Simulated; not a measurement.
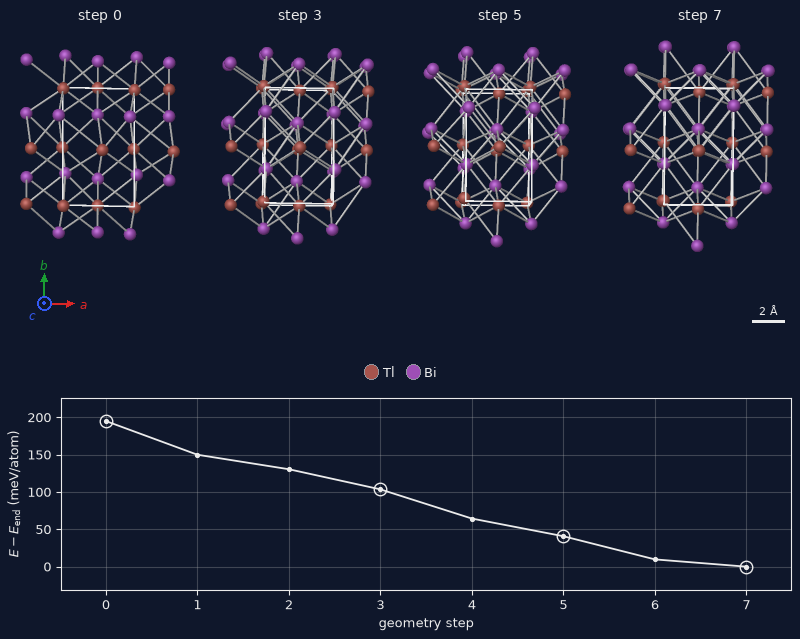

Frames of a relaxation of crystalline TlBi (built on the rock salt_225 type) (coarse preliminary run), marked on the history of the run. The picture is a ball-and-stick view of the cell of the calculation, seen along the c axis.

Level of theory: DFT PBE, scalar-relativistic, plane waves, PAW. (plane-wave cutoff 420 eV; k-point mesh 6 × 4 × 4; occupations gaussian; smearing width 0.1 eV; no spin polarisation; cell and atoms relaxed; force threshold 0.015 eV/Å; at most 120 steps)

Describe the path.

The run was cut off at its time limit before the relaxation converged, so the last structure is only a point on the way. A Bi atom moves most relative to the cell: 1.01 Å along −b. By element the largest moves are Bi 1.01 Å, Tl 0.79 Å. Cell: a 4.495 → 4.317 Å (−4.0 %), b 7.884 → 7.937 Å (+0.7 %), c 8.070 → 8.930 Å (+10.7 %), α 110.1° → 111.7°, β 90.8° → 89.9°, γ 91.0° → 89.7°. Volume +5.9 %. Some distances before and after: Bi–Bi 4.642 → 3.151 Å, Bi–Bi 4.355 → 3.130 Å, Bi–Bi 4.352 → 3.152 Å, Bi–Bi 4.182 → 3.161 Å. Among the angles between lasting bonds that change: Bi–Tl–Bi 179.4° → 129.5°, Bi–Tl–Bi 177.5° → 129.3°, Bi–Tl–Bi 176.6° → 129.5°. The space group stays P1 (No. 1). The energy falls by 195 meV per atom in 7 geometry steps. Largest force component: 0.78 eV/Å at the start, 0.19 eV/Å at the end. The pressure goes from 1.20 to −0.88 GPa. From step 0 to 3: a Bi atom moves most (0.56 Å), volume −2.5 %, energy −91.5 meV per atom. From step 3 to 5: a Bi atom moves most (0.37 Å), volume −3.3 %, energy −62.8 meV per atom. From step 5 to 7: a Bi atom moves most (0.23 Å), volume +12.3 %, energy −40.8 meV per atom.

```
step  E − E(0), meV/atom  largest force component, eV/Å  pressure, GPa  volume, Å³/atom
   0                0.00                         0.7831           1.20           33.560
   1              -45.11                         0.2069          -0.53           34.263
   2              -64.55                         0.1820          -0.12           33.504
   3              -91.50                         0.3761           0.48           32.727
   4             -130.61                         0.6066           1.28           32.100
   5             -154.28                         0.4749           2.77           31.646
   6             -185.30                         0.3687           2.11           32.805
   7             -195.06                         0.1888          -0.88           35.524
```

Timing: the PBE cell relaxation behind this (8 atoms in its input) was stopped at its time limit after 16 min of wall time on one thread of Arm Neoverse V2, with a peak memory of 0.94 GiB. Command: `dft run input.yaml --threads 1 --pin off --max-ram 2560MiB --backend cpu --events-out ev --progress --plain --runs-dir out`. The host was shared with other jobs. The program was a development build.
